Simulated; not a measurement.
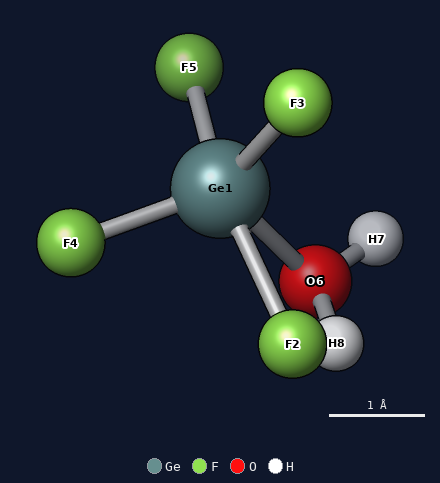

**Figure 1.** The starting structure (ball-and-stick view, seen at a tilt; atoms are numbered from 1 in the order of the input). Sticks mark near contacts. Bond lengths as drawn: F–Ge 1.70 to 1.97 Å, Ge–O 1.87 Å and H–O 0.97 to 1.17 Å.

## Molecular dynamics, with input and output: GeH$_{2}$OF$_{4}$ (part 1 of 4)

GeH$_{2}$OF$_{4}$, computed with RKS PBE0-D4/def2-SVP.

It belongs to a series of runs on one base structure; here: dynamics from the highest image of the converged band. Figures and captions count atoms from 1; the log counts them from 0 in places.

The input:
```yaml
crystal:
  periodic: [false, false, false]
  atoms:
    - { symbol: Ge, position_ang: [-0.308117, 0.075323, -0.137844] }
    - { symbol: F, position_ang: [-0.223468, 0.762634, 1.70968] }
    - { symbol: F, position_ang: [1.166828, -0.73927, 0.150879] }
    - { symbol: F, position_ang: [-0.266777, 1.6706, -0.735848] }
    - { symbol: F, position_ang: [-0.82639, -0.794554, -1.535603] }
    - { symbol: O, position_ang: [-1.825672, -0.405717, 0.851196] }
    - { symbol: H, position_ang: [-2.162153, -1.310948, 0.820156] }
    - { symbol: H, position_ang: [-1.21645, 0.11223, 1.708486] }
basis:
  gaussian: { orbitals: def2-SVP }
hamiltonian:
  xc: pbe0
  dispersion: d4
md:
  timestep: 0.5
  n_steps: 200
  ensemble: nve
  temperature: 300.0
  initial_velocities: maxwell_boltzmann
  seed: 2144
```

Machine: 4 threads of AMD EPYC (Zen 3), 16 GiB of memory available, shared host.

Command:
```bash
dft run input.yaml --threads 4 --pin off --max-ram 5120MiB --backend cpu --events-out ev --progress --plain --runs-dir out
```

What the program printed:
```
Engine: dft, x86_64-unknown-linux-gnu
Functional definition: PBE0
  parameter a = 0.25
  parameter kappa = 0.804
  parameter beta = 0.06672455060314922
  exchange = (1 - a)*pbe_x(kappa = kappa, mu = beta*pi^2/3) + a*exact_x
  correlation = pbe_c(beta = beta)
1144 factors; integrals over basis functions are off by at most 2.6e-4 eV
mean field evaluation 1: about -69424.8230 eV, gradient 6.7e1 eV
mean field evaluation 2: about -69418.0515 eV, gradient 9.6e1 eV
mean field evaluation 4: about -69431.6778 eV, gradient 2.3e0 eV
mean field evaluation 8: about -69431.7155 eV, gradient 8.3e-2 eV
mean field -69431.71555811 eV, -2551.5684842535 hartree, gradient 4.6e-5 eV, S^2 0.000000; 0 other end points of the search recorded, 0 dependent functions left out
the calculation of the forces begins
reference -69431.71557978 eV, -2551.5684850498 hartree; 39, 39 occupied and 73, 73 virtual orbitals, 1144 factors
md step     0: t =     0.00 fs  T =   300.0 K  F+E_penalty+E_count = -69431.83722023 eV  E_kin = 0.232668 eV  conserved = -69431.60455223 eV  (26 SCF iters)
these checks for a lower state are left out or cut short: starts, cluster_reference, orbital_swaps, neighbouring_geometries, increment
1144 factors; integrals over basis functions are off by at most 2.6e-4 eV
mean field evaluation 16: about -69431.6829 eV, gradient 8.4e-1 eV
mean field -69431.71457234 eV, -2551.5684480271 hartree, gradient 1.8e-5 eV, S^2 0.000000; 0 other end points of the search recorded, 0 dependent functions left out
the calculation of the forces begins
reference -69431.71459402 eV, -2551.5684488236 hartree; 39, 39 occupied and 73, 73 virtual orbitals, 1144 factors
md step     1: t =     0.50 fs  T =   298.6 K  F+E_penalty+E_count = -69431.83616164 eV  E_kin = 0.231613 eV  conserved = -69431.60454852 eV  (30 SCF iters)
[... from here on the SCF iterations and repeated set-up lines of each step are left out, up to the last step ...]
md step     2: t =     1.00 fs  T =   295.0 K  F+E_penalty+E_count = -69431.83334739 eV  E_kin = 0.228821 eV  conserved = -69431.60452601 eV  (31 SCF iters)
md step     3: t =     1.50 fs  T =   289.7 K  F+E_penalty+E_count = -69431.82916364 eV  E_kin = 0.224674 eV  conserved = -69431.60448993 eV  (30 SCF iters)
md step     4: t =     2.00 fs  T =   283.4 K  F+E_penalty+E_count = -69431.82421122 eV  E_kin = 0.219764 eV  conserved = -69431.60444704 eV  (31 SCF iters)
md step     5: t =     2.50 fs  T =   276.9 K  F+E_penalty+E_count = -69431.81919359 eV  E_kin = 0.214789 eV  conserved = -69431.60440468 eV  (31 SCF iters)
md step     6: t =     3.00 fs  T =   271.3 K  F+E_penalty+E_count = -69431.81480192 eV  E_kin = 0.210434 eV  conserved = -69431.60436828 eV  (30 SCF iters)
md step     7: t =     3.50 fs  T =   267.3 K  F+E_penalty+E_count = -69431.81162854 eV  E_kin = 0.207288 eV  conserved = -69431.60434073 eV  (31 SCF iters)
md step     8: t =     4.00 fs  T =   265.4 K  F+E_penalty+E_count = -69431.81012078 eV  E_kin = 0.205798 eV  conserved = -69431.60432258 eV  (31 SCF iters)
md step     9: t =     4.50 fs  T =   265.9 K  F+E_penalty+E_count = -69431.81057165 eV  E_kin = 0.206259 eV  conserved = -69431.60431315 eV  (31 SCF iters)
md step    10: t =     5.00 fs  T =   269.2 K  F+E_penalty+E_count = -69431.81312999 eV  E_kin = 0.208818 eV  conserved = -69431.60431190 eV  (31 SCF iters)
md step    11: t =     5.50 fs  T =   275.3 K  F+E_penalty+E_count = -69431.81780935 eV  E_kin = 0.213490 eV  conserved = -69431.60431914 eV  (31 SCF iters)
md step    12: t =     6.00 fs  T =   283.9 K  F+E_penalty+E_count = -69431.82448494 eV  E_kin = 0.220150 eV  conserved = -69431.60433541 eV  (31 SCF iters)
md step    13: t =     6.50 fs  T =   294.7 K  F+E_penalty+E_count = -69431.83288750 eV  E_kin = 0.228527 eV  conserved = -69431.60436021 eV  (31 SCF iters)
md step    14: t =     7.00 fs  T =   307.2 K  F+E_penalty+E_count = -69431.84261721 eV  E_kin = 0.238227 eV  conserved = -69431.60438994 eV  (31 SCF iters)
md step    15: t =     7.50 fs  T =   320.8 K  F+E_penalty+E_count = -69431.85320187 eV  E_kin = 0.248783 eV  conserved = -69431.60441839 eV  (30 SCF iters)
md step    16: t =     8.00 fs  T =   334.9 K  F+E_penalty+E_count = -69431.86419673 eV  E_kin = 0.259758 eV  conserved = -69431.60443849 eV  (30 SCF iters)
md step    17: t =     8.50 fs  T =   349.2 K  F+E_penalty+E_count = -69431.87529490 eV  E_kin = 0.270849 eV  conserved = -69431.60444601 eV  (27 SCF iters)
md step    18: t =     9.00 fs  T =   363.5 K  F+E_penalty+E_count = -69431.88639531 eV  E_kin = 0.281953 eV  conserved = -69431.60444226 eV  (31 SCF iters)
md step    19: t =     9.50 fs  T =   378.0 K  F+E_penalty+E_count = -69431.89758476 eV  E_kin = 0.293150 eV  conserved = -69431.60443473 eV  (31 SCF iters)
md step    20: t =    10.00 fs  T =   392.7 K  F+E_penalty+E_count = -69431.90902159 eV  E_kin = 0.304586 eV  conserved = -69431.60443532 eV  (31 SCF iters)
md step    21: t =    10.50 fs  T =   407.8 K  F+E_penalty+E_count = -69431.92075070 eV  E_kin = 0.316294 eV  conserved = -69431.60445671 eV  (31 SCF iters)
md step    22: t =    11.00 fs  T =   422.9 K  F+E_penalty+E_count = -69431.93251401 eV  E_kin = 0.328008 eV  conserved = -69431.60450603 eV  (31 SCF iters)
md step    23: t =    11.50 fs  T =   437.2 K  F+E_penalty+E_count = -69431.94364525 eV  E_kin = 0.339066 eV  conserved = -69431.60457962 eV  (30 SCF iters)
md step    24: t =    12.00 fs  T =   449.3 K  F+E_penalty+E_count = -69431.95313128 eV  E_kin = 0.348472 eV  conserved = -69431.60465969 eV  (30 SCF iters)
md step    25: t =    12.50 fs  T =   458.0 K  F+E_penalty+E_count = -69431.95988638 eV  E_kin = 0.355170 eV  conserved = -69431.60471613 eV  (30 SCF iters)
md step    26: t =    13.00 fs  T =   462.2 K  F+E_penalty+E_count = -69431.96320248 eV  E_kin = 0.358484 eV  conserved = -69431.60471834 eV  (31 SCF iters)
md step    27: t =    13.50 fs  T =   462.3 K  F+E_penalty+E_count = -69431.96320688 eV  E_kin = 0.358557 eV  conserved = -69431.60464981 eV  (31 SCF iters)
md step    28: t =    14.00 fs  T =   459.7 K  F+E_penalty+E_count = -69431.96107403 eV  E_kin = 0.356546 eV  conserved = -69431.60452824 eV  (30 SCF iters)
md step    29: t =    14.50 fs  T =   456.9 K  F+E_penalty+E_count = -69431.95874723 eV  E_kin = 0.354345 eV  conserved = -69431.60440188 eV  (31 SCF iters)
md step    30: t =    15.00 fs  T =   456.3 K  F+E_penalty+E_count = -69431.95820154 eV  E_kin = 0.353874 eV  conserved = -69431.60432747 eV  (31 SCF iters)
md step    31: t =    15.50 fs  T =   459.4 K  F+E_penalty+E_count = -69431.96060659 eV  E_kin = 0.356273 eV  conserved = -69431.60433357 eV  (31 SCF iters)
md step    32: t =    16.00 fs  T =   466.1 K  F+E_penalty+E_count = -69431.96591260 eV  E_kin = 0.361511 eV  conserved = -69431.60440131 eV  (31 SCF iters)
md step    33: t =    16.50 fs  T =   475.3 K  F+E_penalty+E_count = -69431.97314149 eV  E_kin = 0.368650 eV  conserved = -69431.60449137 eV  (31 SCF iters)
md step    34: t =    17.00 fs  T =   485.5 K  F+E_penalty+E_count = -69431.98110062 eV  E_kin = 0.376568 eV  conserved = -69431.60453305 eV  (31 SCF iters)
md step    35: t =    17.50 fs  T =   496.0 K  F+E_penalty+E_count = -69431.98918527 eV  E_kin = 0.384667 eV  conserved = -69431.60451870 eV  (28 SCF iters)
md step    36: t =    18.00 fs  T =   507.0 K  F+E_penalty+E_count = -69431.99763623 eV  E_kin = 0.393174 eV  conserved = -69431.60446246 eV  (31 SCF iters)
md step    37: t =    18.50 fs  T =   519.5 K  F+E_penalty+E_count = -69432.00733987 eV  E_kin = 0.402940 eV  conserved = -69431.60439991 eV  (30 SCF iters)
md step    38: t =    19.00 fs  T =   535.0 K  F+E_penalty+E_count = -69432.01928521 eV  E_kin = 0.414916 eV  conserved = -69431.60436877 eV  (30 SCF iters)
md step    39: t =    19.50 fs  T =   553.9 K  F+E_penalty+E_count = -69432.03396961 eV  E_kin = 0.429574 eV  conserved = -69431.60439546 eV  (31 SCF iters)
md step    40: t =    20.00 fs  T =   575.7 K  F+E_penalty+E_count = -69432.05098079 eV  E_kin = 0.446495 eV  conserved = -69431.60448595 eV  (30 SCF iters)
md step    41: t =    20.50 fs  T =   598.6 K  F+E_penalty+E_count = -69432.06890046 eV  E_kin = 0.464277 eV  conserved = -69431.60462318 eV  (31 SCF iters, 3 dispersion substeps)
md step    42: t =    21.00 fs  T =   620.0 K  F+E_penalty+E_count = -69432.08558115 eV  E_kin = 0.480812 eV  conserved = -69431.60476888 eV  (31 SCF iters, 3 dispersion substeps)
md step    43: t =    21.50 fs  T =   636.8 K  F+E_penalty+E_count = -69432.09875608 eV  E_kin = 0.493883 eV  conserved = -69431.60487319 eV  (30 SCF iters, 3 dispersion substeps)
md step    44: t =    22.00 fs  T =   647.2 K  F+E_penalty+E_count = -69432.10681734 eV  E_kin = 0.501923 eV  conserved = -69431.60489443 eV  (31 SCF iters, 3 dispersion substeps)
md step    45: t =    22.50 fs  T =   650.7 K  F+E_penalty+E_count = -69432.10945351 eV  E_kin = 0.504632 eV  conserved = -69431.60482169 eV  (30 SCF iters, 3 dispersion substeps)
md step    46: t =    23.00 fs  T =   648.7 K  F+E_penalty+E_count = -69432.10778816 eV  E_kin = 0.503096 eV  conserved = -69431.60469206 eV  (31 SCF iters, 3 dispersion substeps)
md step    47: t =    23.50 fs  T =   643.7 K  F+E_penalty+E_count = -69432.10380726 eV  E_kin = 0.499234 eV  conserved = -69431.60457369 eV  (31 SCF iters, 3 dispersion substeps)
md step    48: t =    24.00 fs  T =   638.0 K  F+E_penalty+E_count = -69432.09930692 eV  E_kin = 0.494779 eV  conserved = -69431.60452837 eV  (31 SCF iters, 3 dispersion substeps)
md step    49: t =    24.50 fs  T =   632.3 K  F+E_penalty+E_count = -69432.09497315 eV  E_kin = 0.490406 eV  conserved = -69431.60456747 eV  (31 SCF iters, 3 dispersion substeps)
md step    50: t =    25.00 fs  T =   626.1 K  F+E_penalty+E_count = -69432.09021547 eV  E_kin = 0.485570 eV  conserved = -69431.60464580 eV  (31 SCF iters, 3 dispersion substeps)
md step    51: t =    25.50 fs  T =   617.8 K  F+E_penalty+E_count = -69432.08383990 eV  E_kin = 0.479142 eV  conserved = -69431.60469762 eV  (31 SCF iters, 3 dispersion substeps)
md step    52: t =    26.00 fs  T =   606.5 K  F+E_penalty+E_count = -69432.07505053 eV  E_kin = 0.470371 eV  conserved = -69431.60467922 eV  (31 SCF iters, 3 dispersion substeps)
md step    53: t =    26.50 fs  T =   592.5 K  F+E_penalty+E_count = -69432.06413181 eV  E_kin = 0.459543 eV  conserved = -69431.60458859 eV  (31 SCF iters, 3 dispersion substeps)
md step    54: t =    27.00 fs  T =   577.7 K  F+E_penalty+E_count = -69432.05249276 eV  E_kin = 0.448034 eV  conserved = -69431.60445879 eV  (27 SCF iters, 3 dispersion substeps)
md step    55: t =    27.50 fs  T =   564.5 K  F+E_penalty+E_count = -69432.04216963 eV  E_kin = 0.437834 eV  conserved = -69431.60433583 eV  (31 SCF iters, 3 dispersion substeps)
md step    56: t =    28.00 fs  T =   555.5 K  F+E_penalty+E_count = -69432.03510582 eV  E_kin = 0.430846 eV  conserved = -69431.60425962 eV  (30 SCF iters, 3 dispersion substeps)
md step    57: t =    28.50 fs  T =   552.2 K  F+E_penalty+E_count = -69432.03251243 eV  E_kin = 0.428260 eV  conserved = -69431.60425271 eV  (30 SCF iters, 3 dispersion substeps)
md step    58: t =    29.00 fs  T =   554.7 K  F+E_penalty+E_count = -69432.03450626 eV  E_kin = 0.430192 eV  conserved = -69431.60431396 eV  (31 SCF iters, 3 dispersion substeps)
md step    59: t =    29.50 fs  T =   561.8 K  F+E_penalty+E_count = -69432.04012399 eV  E_kin = 0.435705 eV  conserved = -69431.60441888 eV  (31 SCF iters, 3 dispersion substeps)
md step    60: t =    30.00 fs  T =   571.4 K  F+E_penalty+E_count = -69432.04771598 eV  E_kin = 0.443192 eV  conserved = -69431.60452448 eV  (31 SCF iters, 3 dispersion substeps)
md step    61: t =    30.50 fs  T =   581.6 K  F+E_penalty+E_count = -69432.05562156 eV  E_kin = 0.451037 eV  conserved = -69431.60458461 eV  (31 SCF iters, 3 dispersion substeps)
md step    62: t =    31.00 fs  T =   590.9 K  F+E_penalty+E_count = -69432.06287811 eV  E_kin = 0.458304 eV  conserved = -69431.60457378 eV  (31 SCF iters, 3 dispersion substeps)
md step    63: t =    31.50 fs  T =   599.7 K  F+E_penalty+E_count = -69432.06959969 eV  E_kin = 0.465092 eV  conserved = -69431.60450818 eV  (31 SCF iters, 3 dispersion substeps)
md step    64: t =    32.00 fs  T =   608.9 K  F+E_penalty+E_count = -69432.07671301 eV  E_kin = 0.472277 eV  conserved = -69431.60443616 eV  (30 SCF iters, 3 dispersion substeps)
md step    65: t =    32.50 fs  T =   619.8 K  F+E_penalty+E_count = -69432.08514233 eV  E_kin = 0.480704 eV  conserved = -69431.60443819 eV  (30 SCF iters)
md step    66: t =    33.00 fs  T =   632.2 K  F+E_penalty+E_count = -69432.09483011 eV  E_kin = 0.490302 eV  conserved = -69431.60452789 eV  (30 SCF iters)
md step    67: t =    33.50 fs  T =   644.4 K  F+E_penalty+E_count = -69432.10444948 eV  E_kin = 0.499781 eV  conserved = -69431.60466799 eV  (31 SCF iters)
md step    68: t =    34.00 fs  T =   653.9 K  F+E_penalty+E_count = -69432.11195421 eV  E_kin = 0.507168 eV  conserved = -69431.60478655 eV  (29 SCF iters)
md step    69: t =    34.50 fs  T =   658.6 K  F+E_penalty+E_count = -69432.11564393 eV  E_kin = 0.510819 eV  conserved = -69431.60482508 eV  (29 SCF iters)
md step    70: t =    35.00 fs  T =   657.9 K  F+E_penalty+E_count = -69432.11504102 eV  E_kin = 0.510272 eV  conserved = -69431.60476860 eV  (30 SCF iters)
md step    71: t =    35.50 fs  T =   653.0 K  F+E_penalty+E_count = -69432.11112240 eV  E_kin = 0.506478 eV  conserved = -69431.60464400 eV  (29 SCF iters)
md step    72: t =    36.00 fs  T =   646.5 K  F+E_penalty+E_count = -69432.10590608 eV  E_kin = 0.501405 eV  conserved = -69431.60450118 eV  (27 SCF iters)
md step    73: t =    36.50 fs  T =   641.2 K  F+E_penalty+E_count = -69432.10168261 eV  E_kin = 0.497294 eV  conserved = -69431.60438878 eV  (30 SCF iters)
md step    74: t =    37.00 fs  T =   639.4 K  F+E_penalty+E_count = -69432.10024238 eV  E_kin = 0.495902 eV  conserved = -69431.60434031 eV  (30 SCF iters)
md step    75: t =    37.50 fs  T =   642.1 K  F+E_penalty+E_count = -69432.10234679 eV  E_kin = 0.497982 eV  conserved = -69431.60436514 eV  (29 SCF iters)
md step    76: t =    38.00 fs  T =   648.7 K  F+E_penalty+E_count = -69432.10758911 eV  E_kin = 0.503144 eV  conserved = -69431.60444554 eV  (30 SCF iters)
md step    77: t =    38.50 fs  T =   657.8 K  F+E_penalty+E_count = -69432.11469026 eV  E_kin = 0.510150 eV  conserved = -69431.60454023 eV  (29 SCF iters)
md step    78: t =    39.00 fs  T =   667.3 K  F+E_penalty+E_count = -69432.12216279 eV  E_kin = 0.517566 eV  conserved = -69431.60459704 eV  (30 SCF iters)
md step    79: t =    39.50 fs  T =   676.3 K  F+E_penalty+E_count = -69432.12912394 eV  E_kin = 0.524545 eV  conserved = -69431.60457851 eV  (30 SCF iters)
md step    80: t =    40.00 fs  T =   685.2 K  F+E_penalty+E_count = -69432.13586694 eV  E_kin = 0.531379 eV  conserved = -69431.60448760 eV  (29 SCF iters)
md step    81: t =    40.50 fs  T =   695.5 K  F+E_penalty+E_count = -69432.14378092 eV  E_kin = 0.539401 eV  conserved = -69431.60438021 eV  (29 SCF iters)
md step    82: t =    41.00 fs  T =   709.3 K  F+E_penalty+E_count = -69432.15447531 eV  E_kin = 0.550136 eV  conserved = -69431.60433917 eV  (30 SCF iters)
md step    83: t =    41.50 fs  T =   727.4 K  F+E_penalty+E_count = -69432.16852626 eV  E_kin = 0.564109 eV  conserved = -69431.60441754 eV  (29 SCF iters)
md step    84: t =    42.00 fs  T =   748.0 K  F+E_penalty+E_count = -69432.18468256 eV  E_kin = 0.580086 eV  conserved = -69431.60459668 eV  (30 SCF iters)
md step    85: t =    42.50 fs  T =   767.6 K  F+E_penalty+E_count = -69432.20015158 eV  E_kin = 0.595355 eV  conserved = -69431.60479620 eV  (30 SCF iters)
md step    86: t =    43.00 fs  T =   782.5 K  F+E_penalty+E_count = -69432.21181500 eV  E_kin = 0.606887 eV  conserved = -69431.60492785 eV  (30 SCF iters, 3 dispersion substeps)
md step    87: t =    43.50 fs  T =   789.9 K  F+E_penalty+E_count = -69432.21758071 eV  E_kin = 0.612634 eV  conserved = -69431.60494661 eV  (30 SCF iters, 3 dispersion substeps)
md step    88: t =    44.00 fs  T =   789.4 K  F+E_penalty+E_count = -69432.21710403 eV  E_kin = 0.612240 eV  conserved = -69431.60486372 eV  (29 SCF iters, 3 dispersion substeps)
md step    89: t =    44.50 fs  T =   782.5 K  F+E_penalty+E_count = -69432.21164275 eV  E_kin = 0.606914 eV  conserved = -69431.60472836 eV  (29 SCF iters, 3 dispersion substeps)
md step    90: t =    45.00 fs  T =   772.0 K  F+E_penalty+E_count = -69432.20330294 eV  E_kin = 0.598704 eV  conserved = -69431.60459925 eV  (30 SCF iters, 3 dispersion substeps)
md step    91: t =    45.50 fs  T =   760.2 K  F+E_penalty+E_count = -69432.19411238 eV  E_kin = 0.589590 eV  conserved = -69431.60452221 eV  (27 SCF iters, 3 dispersion substeps)
md step    92: t =    46.00 fs  T =   748.8 K  F+E_penalty+E_count = -69432.18529527 eV  E_kin = 0.580768 eV  conserved = -69431.60452719 eV  (30 SCF iters, 3 dispersion substeps)
md step    93: t =    46.50 fs  T =   737.9 K  F+E_penalty+E_count = -69432.17690651 eV  E_kin = 0.572321 eV  conserved = -69431.60458537 eV  (31 SCF iters, 3 dispersion substeps)
md step    94: t =    47.00 fs  T =   726.4 K  F+E_penalty+E_count = -69432.16805279 eV  E_kin = 0.563386 eV  conserved = -69431.60466703 eV  (31 SCF iters, 3 dispersion substeps)
md step    95: t =    47.50 fs  T =   712.7 K  F+E_penalty+E_count = -69432.15747513 eV  E_kin = 0.552759 eV  conserved = -69431.60471580 eV  (31 SCF iters, 3 dispersion substeps)
md step    96: t =    48.00 fs  T =   696.0 K  F+E_penalty+E_count = -69432.14443511 eV  E_kin = 0.539751 eV  conserved = -69431.60468410 eV  (31 SCF iters, 3 dispersion substeps)
md step    97: t =    48.50 fs  T =   676.8 K  F+E_penalty+E_count = -69432.12945229 eV  E_kin = 0.524891 eV  conserved = -69431.60456092 eV  (31 SCF iters)
md step    98: t =    49.00 fs  T =   657.6 K  F+E_penalty+E_count = -69432.11442722 eV  E_kin = 0.510044 eV  conserved = -69431.60438293 eV  (30 SCF iters)
md step    99: t =    49.50 fs  T =   641.7 K  F+E_penalty+E_count = -69432.10194806 eV  E_kin = 0.497693 eV  conserved = -69431.60425536 eV  (31 SCF iters)
md step   100: t =    50.00 fs  T =   631.4 K  F+E_penalty+E_count = -69432.09394193 eV  E_kin = 0.489705 eV  conserved = -69431.60423731 eV  (31 SCF iters)
md step   101: t =    50.50 fs  T =   627.1 K  F+E_penalty+E_count = -69432.09068401 eV  E_kin = 0.486351 eV  conserved = -69431.60433295 eV  (31 SCF iters)
md step   102: t =    51.00 fs  T =   627.0 K  F+E_penalty+E_count = -69432.09072441 eV  E_kin = 0.486242 eV  conserved = -69431.60448253 eV  (31 SCF iters)
md step   103: t =    51.50 fs  T =   628.2 K  F+E_penalty+E_count = -69432.09178355 eV  E_kin = 0.487175 eV  conserved = -69431.60460859 eV  (31 SCF iters)
md step   104: t =    52.00 fs  T =   628.3 K  F+E_penalty+E_count = -69432.09194634 eV  E_kin = 0.487274 eV  conserved = -69431.60467279 eV  (31 SCF iters)
md step   105: t =    52.50 fs  T =   626.3 K  F+E_penalty+E_count = -69432.09038554 eV  E_kin = 0.485735 eV  conserved = -69431.60465010 eV  (31 SCF iters)
```

Time and hardware: the PBE0-D4/def2-SVP dynamics run behind this (8 atoms in its input) took 12 min of wall time on 4 threads of AMD EPYC 7R43 (Zen 3). The machine was shared, and the program was a development build.
